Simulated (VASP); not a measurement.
# 2H-MoS2 3 layers, 2H (AA') in VASP, part 3 of 3

Wanted: how 2H-MoS2 3 layers, 2H (AA') relaxes, and what it costs to take an electron out.

VASP 6.6.1; LDA, no spin polarisation; plane waves and PAW (S, Mo).

So far. Step 2 (Relaxing the slab): The run ended after 40 ionic steps, 0.594 eV below its first step, once forces and stress met EDIFFG = -0.02. Step 3 (Vacuum level and density of states): The vacuum level lies 5.54 eV above the highest filled level at the upper face; both faces agree, as the slab has next to no dipole.

## 4. The slab in a field, field -0.1

A field across the slab, with the atoms held, gives the electronic response: the dipole changes linearly with the field, and the energy has a linear term from the slab's own dipole and a quadratic one from its polarisability.

INCAR

```
SYSTEM = MoS2
PREC = Normal
ENCUT = 340
EDIFF = 1E-06
NELM = 120
ISMEAR = -1
SIGMA = 0.05
LREAL = .FALSE.
ALGO = Fast
GGA = CA
NBANDS = 36
LASPH = .TRUE.
LORBIT = 11
LWAVE = .FALSE.
LCHARG = .FALSE.
KPAR = 4
IDIPOL = 3
LDIPOL = .TRUE.
DIPOL = 0.5 0.5 0.5
EFIELD = -0.1
LVHAR = .TRUE.
```

POSCAR

```
MoS2
1.0
    3.1218955530      0.0000000000      0.0000000000
   -1.5609477765      2.7036408568      0.0000000000
    0.0000000000      0.0000000000     33.7877932140
S Mo
6 3
Direct
    0.3333333333      0.6666666667      0.2749325444
    0.3333333333      0.6666666667      0.3671274950
    0.0000000000      0.0000000000      0.4538681334
    0.0000000000      0.0000000000      0.5461318666
    0.3333333333      0.6666666667      0.6328725050
    0.3333333333      0.6666666667      0.7250674556
    0.0000000000      0.0000000000      0.3209793731
    0.3333333333      0.6666666667      0.5000000000
    0.0000000000      0.0000000000      0.6790206269
```

KPOINTS

```
Automatic mesh
0
Gamma
12 12 1
0 0 0
```

PAW data sets: S and Mo (LDA family, release 64).

Launch:

```console
> mpirun -np 4 vasp_std
```

Log:

```text
[... set-up lines as in an earlier step ...]
 entering main loop
       N       E                     dE             d eps       ncg     rms          rms(c)
DAV:   1     0.301333393003E+03    0.30133E+03   -0.17979E+04  1368   0.889E+02
DAV:   2    -0.448287431869E+02   -0.34616E+03   -0.33670E+03  1940   0.221E+02
DAV:   3    -0.763794339784E+02   -0.31551E+02   -0.31055E+02  1584   0.733E+01
DAV:   4    -0.777201068700E+02   -0.13407E+01   -0.13332E+01  2112   0.156E+01
DAV:   5    -0.777457701847E+02   -0.25663E-01   -0.25609E-01  1828   0.224E+00    0.470E+01
RMM:   6    -0.741324352670E+02    0.36133E+01   -0.17558E+01  1458   0.147E+01    0.159E+01
RMM:   7    -0.734699737300E+02    0.66246E+00   -0.39869E+00  1444   0.819E+00    0.106E+01
RMM:   8    -0.733636833528E+02    0.10629E+00   -0.18820E+00  1547   0.560E+00    0.232E+00
RMM:   9    -0.733619848448E+02    0.16985E-02   -0.39701E-01  1766   0.274E+00    0.895E-01
RMM:  10    -0.733465646653E+02    0.15420E-01   -0.75593E-02  1803   0.112E+00    0.316E-01
RMM:  11    -0.733465154751E+02    0.49190E-04   -0.23566E-02  1909   0.552E-01    0.219E-01
RMM:  12    -0.733469129443E+02   -0.39747E-03   -0.36968E-03  1960   0.240E-01    0.131E-01
RMM:  13    -0.733471573863E+02   -0.24444E-03   -0.85764E-04  2009   0.106E-01    0.656E-02
RMM:  14    -0.733473695240E+02   -0.21214E-03   -0.49421E-04  1723   0.823E-02    0.400E-02
RMM:  15    -0.733474429615E+02   -0.73437E-04   -0.11190E-04  1886   0.464E-02    0.310E-02
RMM:  16    -0.733475630206E+02   -0.12006E-03   -0.54362E-05  1772   0.254E-02    0.786E-03
RMM:  17    -0.733477420700E+02   -0.17905E-03   -0.53692E-05  1757   0.213E-02    0.243E-02
RMM:  18    -0.733478230200E+02   -0.80950E-04   -0.15419E-05  1712   0.125E-02    0.112E-02
RMM:  19    -0.733478742292E+02   -0.51209E-04   -0.60680E-06  1379   0.705E-03    0.889E-03
RMM:  20    -0.733478990559E+02   -0.24827E-04   -0.39246E-06  1330   0.653E-03    0.226E-03
RMM:  21    -0.733479067633E+02   -0.77074E-05   -0.22145E-06  1155   0.544E-03    0.261E-03
RMM:  22    -0.733479134661E+02   -0.67028E-05   -0.65047E-07  1086   0.343E-03    0.207E-03
RMM:  23    -0.733479164718E+02   -0.30057E-05   -0.21197E-07   992   0.189E-03    0.907E-04
RMM:  24    -0.733479178127E+02   -0.13409E-05   -0.25788E-07  1051   0.180E-03    0.700E-04
RMM:  25    -0.733479180088E+02   -0.19610E-06   -0.43494E-08   638   0.984E-04
   1 F= -.73347918E+02 E0= -.73347917E+02  d E =-.271002E-05
```

It took 46 s on 4 MPI ranks of Intel Xeon Platinum 8488C (Sapphire Rapids), shared host; peak memory 0.81 GiB.

Parts of OUTCAR (step 4):

```text
The static configuration has the point symmetry D_3h.

 Found     19 irreducible k-points:

   NELECT =      54.0000    total number of electrons

 dipolmoment           0.000000      0.000000     -0.072665 electrons x Angstroem

 E-fermi :   1.1959

 k-point     1 :       0.0000    0.0000    0.0000
  band No.  band energies     occupation
    ...
     23      -1.2262      2.00000
     24      -0.9219      2.00000
     25      -0.2942      2.00000
     26       0.4033      2.00000
     27       0.7550      1.99970
     28       3.0056      0.00000
     29       3.0068      0.00000
     30       3.0721      0.00000
     31       3.0735      0.00000
     32       3.1843      0.00000
    ...

 k-point     2 :       0.0833   -0.0000    0.0000
  band No.  band energies     occupation
    ...
     23      -1.0672      2.00000
     24      -0.6429      2.00000
     25      -0.2799      2.00000
     26       0.3199      2.00000
     27       0.5756      1.99999
     28       2.8630      0.00000
     29       2.9466      0.00000
     30       2.9803      0.00000
     31       3.0732      0.00000
     32       3.0894      0.00000
    ...

  Total       -0.1269400     -0.1269400     -0.3264768      0.0000000      0.0000000      0.0000000
  in kB       -0.7131517     -0.7131517     -1.8341539      0.0000000      0.0000000      0.0000000
  external PRESSURE =      -1.0868191 kB  Pullay stress =       0.0000000 kB

 POSITION                                       TOTAL-FORCE (eV/Angst)
 -----------------------------------------------------------------------------------
     -0.00000      1.80243      9.28936         0.000000     -0.000000      0.005879
     -0.00000      1.80243     12.40443        -0.000000     -0.000000      0.000122
      0.00000      0.00000     15.33520         0.000000      0.000000      0.010402
      0.00000      0.00000     18.45259         0.000000     -0.000000      0.000645
     -0.00000      1.80243     21.38337        -0.000000     -0.000000      0.010643
     -0.00000      1.80243     24.49843        -0.000000     -0.000000      0.002508
      0.00000      0.00000     10.84518         0.000000     -0.000000     -0.003392
     -0.00000      1.80243     16.89390         0.000000     -0.000000     -0.011006
      0.00000      0.00000     22.94261         0.000000     -0.000000     -0.015801
 -----------------------------------------------------------------------------------
    total drift:                                0.000007     -0.000004      0.000050

  FREE ENERGIE OF THE ION-ELECTRON SYSTEM (eV)
  ---------------------------------------------------
  free  energy   TOTEN  =       -73.3479180088 eV

  energy  without entropy=      -73.3479152988  energy(sigma->0) =      -73.34791665

 vacuum level on the upper side and lower side of the slab         7.154         5.417

 total charge
# of ion       s       p       d       tot
------------------------------------------
    1        1.362   2.340   0.000   3.702
    2        1.365   2.333   0.000   3.697
    3        1.364   2.335   0.000   3.698
    4        1.365   2.333   0.000   3.697
    5        1.364   2.335   0.000   3.699
    6        1.363   2.338   0.000   3.701
    7        0.437   0.644   4.501   5.582
    8        0.436   0.642   4.501   5.580
    9        0.437   0.644   4.501   5.582
--------------------------------------------------
tot          9.492  15.943  13.504  38.938

[... 8 parts as in an earlier step ...]

[... 5 further parts left out ...]
```

This step gave:

| Item | Value |
| --- | --- |
| electronic cycles | 25 |
| free energy (TOTEN) | -73.3479 eV |
| Fermi energy | 1.196 eV |
| dipole moment | 0, 0, -0.07266 e·Å |
| gap on the k-mesh | 0.9745 eV |
| least direct gap on the k-mesh | 1.686 eV |

The planar average of the electrostatic potential oscillates, so the rows of the table below give means over windows of 2.5 Å about each position, cut where the curve ends. Its maxima inside the range that stand out by 2 % of the span (Å: eV): 6.9: 4.84, 10.1: -6.36, 11.6: -6.29, 13.8: 4.06, 16.2: -6.21, 17.6: -6.20, 20.0: 4.14, 22.2: -6.13, 23.7: -6.18, 33.4: 5.96. Its minima: 0.4: 4.22, 9.3: -15.9, 10.9: -9.78, 12.4: -15.8, 15.3: -15.7, 16.9: -9.71, 18.5: -15.7, 21.4: -15.7, 22.9: -9.61, 24.5: -15.7.

Zero at the Fermi level. The planar average of the electrostatic potential by height; means over each step:

| height (Å) | planar average of the electrostatic potential (eV) |
| --- | --- |
| 0.0 | 4.36 |
| 2.5 | 4.43 |
| 5.0 | 4.68 |
| 7.5 | 3.63 |
| 10.0 | -10.2 |
| 12.5 | -6.78 |
| 15.0 | -5.63 |
| 17.5 | -9.95 |
| 20.0 | -1.29 |
| 22.5 | -9.41 |
| 25.0 | -4.70 |
| 27.5 | 5.34 |
| 30.0 | 5.62 |
| 32.5 | 5.84 |

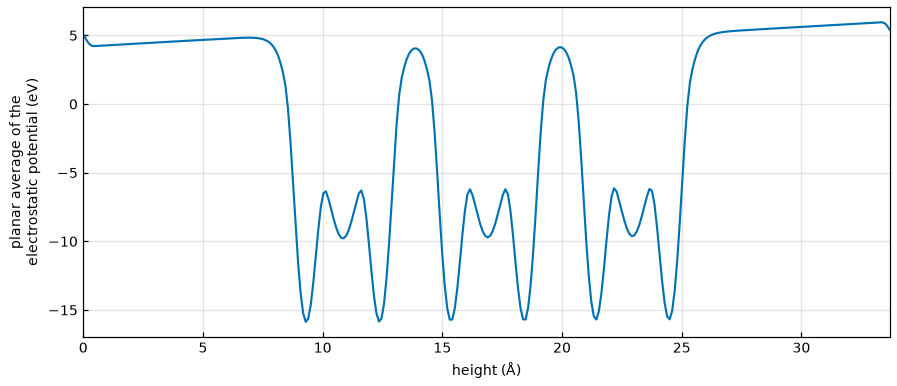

Planar average of the electrostatic potential, plotted against height.

VASP counts the dipole in electrons times Å, so a positive number points the physical dipole along −c. A positive EFIELD is likewise a physical field along −c.

Energy at zero smearing: -73.34792 eV.

## 5. The slab in a field, field 0.1

Changes to INCAR since step 4:

```diff
@@ -19,3 +19,3 @@
 DIPOL = 0.5 0.5 0.5
-EFIELD = -0.1
+EFIELD = 0.1
 LVHAR = .TRUE.
```

POSCAR is that of step 4.

KPOINTS is that of step 4.

Launch:

```console
> mpirun -np 4 vasp_std
```

Log:

```text
[... set-up lines as in an earlier step ...]
 entering main loop
       N       E                     dE             d eps       ncg     rms          rms(c)
DAV:   1     0.301156237615E+03    0.30116E+03   -0.17979E+04  1368   0.889E+02
DAV:   2    -0.442846065763E+02   -0.34544E+03   -0.33397E+03  1932   0.221E+02
DAV:   3    -0.762527181882E+02   -0.31968E+02   -0.31405E+02  1564   0.737E+01
DAV:   4    -0.777189338372E+02   -0.14662E+01   -0.14582E+01  2132   0.160E+01
DAV:   5    -0.777455566961E+02   -0.26623E-01   -0.26580E-01  1788   0.226E+00    0.471E+01
RMM:   6    -0.741306527063E+02    0.36149E+01   -0.17470E+01  1455   0.147E+01    0.160E+01
RMM:   7    -0.734696563315E+02    0.66100E+00   -0.40251E+00  1449   0.821E+00    0.106E+01
RMM:   8    -0.733638575267E+02    0.10580E+00   -0.19006E+00  1550   0.561E+00    0.231E+00
RMM:   9    -0.733616221526E+02    0.22354E-02   -0.39606E-01  1760   0.273E+00    0.890E-01
RMM:  10    -0.733464129938E+02    0.15209E-01   -0.78871E-02  1802   0.113E+00    0.317E-01
RMM:  11    -0.733465351916E+02   -0.12220E-03   -0.24419E-02  1915   0.556E-01    0.226E-01
RMM:  12    -0.733469134779E+02   -0.37829E-03   -0.37210E-03  1959   0.240E-01    0.136E-01
RMM:  13    -0.733471779612E+02   -0.26448E-03   -0.94426E-04  2012   0.108E-01    0.653E-02
RMM:  14    -0.733473917166E+02   -0.21376E-03   -0.62724E-04  1712   0.935E-02    0.394E-02
RMM:  15    -0.733474395796E+02   -0.47863E-04   -0.10837E-04  1775   0.519E-02    0.323E-02
RMM:  16    -0.733475941109E+02   -0.15453E-03   -0.83106E-05  1758   0.314E-02    0.833E-03
RMM:  17    -0.733477346470E+02   -0.14054E-03   -0.37287E-05  1791   0.195E-02    0.225E-02
RMM:  18    -0.733478472254E+02   -0.11258E-03   -0.24594E-05  1716   0.160E-02    0.953E-03
RMM:  19    -0.733478856305E+02   -0.38405E-04   -0.10879E-05  1619   0.984E-03    0.830E-03
RMM:  20    -0.733478887183E+02   -0.30878E-05   -0.15100E-06  1181   0.484E-03    0.655E-03
RMM:  21    -0.733479070691E+02   -0.18351E-04   -0.10200E-05  1658   0.104E-02    0.342E-03
RMM:  22    -0.733479101772E+02   -0.31081E-05   -0.41111E-07  1086   0.302E-03    0.242E-03
RMM:  23    -0.733479136018E+02   -0.34246E-05   -0.31314E-07  1059   0.202E-03    0.121E-03
RMM:  24    -0.733479170969E+02   -0.34951E-05   -0.17087E-07   819   0.135E-03    0.627E-04
RMM:  25    -0.733479177172E+02   -0.62024E-06   -0.52545E-08   689   0.114E-03
   1 F= -.73347918E+02 E0= -.73347916E+02  d E =-.270980E-05
```

Elapsed: 39 s, on 4 MPI ranks; peak memory 0.81 GiB.

Parts of OUTCAR (step 5):

```text
   NELECT =      54.0000    total number of electrons

 dipolmoment           0.000000      0.000000      0.072650 electrons x Angstroem

 E-fermi :   1.1959

 k-point     1 :       0.0000    0.0000    0.0000
  band No.  band energies     occupation
    ...
     23      -1.2262      2.00000
     24      -0.9219      2.00000
     25      -0.2942      2.00000
     26       0.4032      2.00000
     27       0.7549      1.99970
     28       3.0056      0.00000
     29       3.0083      0.00000
     30       3.0721      0.00000
     31       3.0907      0.00000
     32       3.1841      0.00000
    ...

  Total       -0.1272332     -0.1272332     -0.3266018      0.0000000      0.0000000      0.0000000
  in kB       -0.7147988     -0.7147988     -1.8348561      0.0000000      0.0000000      0.0000000
  external PRESSURE =      -1.0881513 kB  Pullay stress =       0.0000000 kB

 POSITION                                       TOTAL-FORCE (eV/Angst)
 -----------------------------------------------------------------------------------
     -0.00000      1.80243      9.28936        -0.000000      0.000000     -0.002181
     -0.00000      1.80243     12.40443        -0.000000      0.000000     -0.011005
      0.00000      0.00000     15.33520         0.000000      0.000000     -0.000272
      0.00000      0.00000     18.45259         0.000000      0.000000     -0.010763
     -0.00000      1.80243     21.38337         0.000000      0.000000      0.000273
     -0.00000      1.80243     24.49843         0.000000     -0.000000     -0.006257
      0.00000      0.00000     10.84518        -0.000000      0.000000      0.015811
     -0.00000      1.80243     16.89390        -0.000000      0.000000      0.011007
      0.00000      0.00000     22.94261        -0.000000      0.000000      0.003387
 -----------------------------------------------------------------------------------
    total drift:                                0.000007     -0.000004      0.000159

  FREE ENERGIE OF THE ION-ELECTRON SYSTEM (eV)
  ---------------------------------------------------
  free  energy   TOTEN  =       -73.3479177172 eV

  energy  without entropy=      -73.3479150074  energy(sigma->0) =      -73.34791636

 vacuum level on the upper side and lower side of the slab         5.417         7.154

[... 8 parts as in an earlier step ...]

[... 9 further parts left out ...]
```

Numbers from this step:

```yaml
dipole_moment: 0, 0, 0.07265 e·Å
gap_on_the_k_mesh: 0.9746 eV
least_direct_gap_on_the_k_mesh: 1.687 eV
```

The planar average of the electrostatic potential oscillates, so the rows of the table below give means over windows of 2.5 Å about each position, cut where the curve ends. Its maxima inside the range that stand out by 2 % of the span (Å: eV): 0.4: 5.96, 10.1: -6.18, 11.6: -6.13, 13.8: 4.14, 16.2: -6.20, 17.6: -6.21, 20.0: 4.06, 22.2: -6.29, 23.7: -6.36, 26.9: 4.84. Its minima: 9.3: -15.7, 10.9: -9.61, 12.4: -15.7, 15.3: -15.7, 16.9: -9.71, 18.5: -15.7, 21.4: -15.8, 22.9: -9.78, 24.5: -15.9, 33.4: 4.22.

Zero at the Fermi level. The planar average of the electrostatic potential by height; means over each step:

| height (Å) | planar average of the electrostatic potential (eV) |
| --- | --- |
| 0.0 | 5.82 |
| 2.5 | 5.75 |
| 5.0 | 5.50 |
| 7.5 | 3.97 |
| 10.0 | -10.0 |
| 12.5 | -6.64 |
| 15.0 | -5.61 |
| 17.5 | -9.96 |
| 20.0 | -1.37 |
| 22.5 | -9.58 |
| 25.0 | -4.91 |
| 27.5 | 4.78 |
| 30.0 | 4.56 |
| 32.5 | 4.34 |

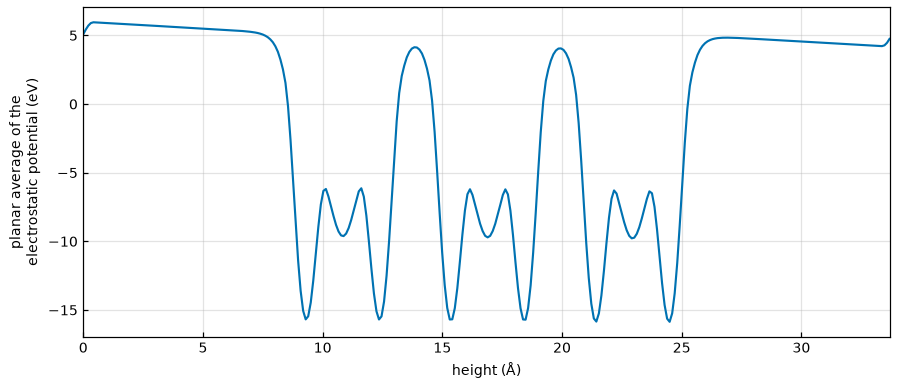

Planar average of the electrostatic potential against height.

Energy at zero smearing: -73.34792 eV.

## 6. Putting the energies together

This step: slab, LDA; plane waves and PAW (VASP 6.6.1).

No new run; the numbers come from the runs before.

This step gave:

```
polarisability per area of the slab or monolayer : 1.240 Å
ionisation potential at the upper face           : 5.536 eV
```

VASP counts both for electrons: a positive EFIELD is a field along -c, and a positive dipole, in electrons times A, points along -c. Field, by row:

| EFIELD (eV/Å) | dipole along z (e Å) | energy change (eV) |
| --- | --- | --- |
| -0.1 | -0.07266 | -0.003635 |
| 0 | 0 | 0 |
| 0.1 | 0.07265 | -0.003635 |

The polarisability is the slope of the dipole against the field, as a volume for each unit of area.

## 7. What came out

| Property | Result |
| --- | --- |
| ionisation potential of the clean slab | 5.54 eV |
| polarisability per area of the slab or monolayer | 1.24 Å |

**Reading.** The ionisation potential is 5.54 eV at both faces. The atom that ends on top (S) moved inwards by 0.29 Å, counted from the mean of all atoms. Semilocal band edges put the ionisation potential too low and the gap too small. The slab has a gap, so the level below the vacuum is counted from the highest filled level.

[Lines on the potential files, build, host, timing and source positions are cut from VASP's logs without a mark.]

[Logs are printed without paths, hosts, clocks, repeated set-up lines and the standing remarks that a program may print on its own settings, such as how far it seeks lower states.]

[Hosts, paths, dates, database ids (printed as entryN), source tags and the programs' standing remarks are cut or masked in the printed files.]

[Runs that stopped without an error message from VASP are left out.]

[In band tables of VASP the shares of atoms and orbitals are scaled to a sum of 1 inside the atoms' spheres.]
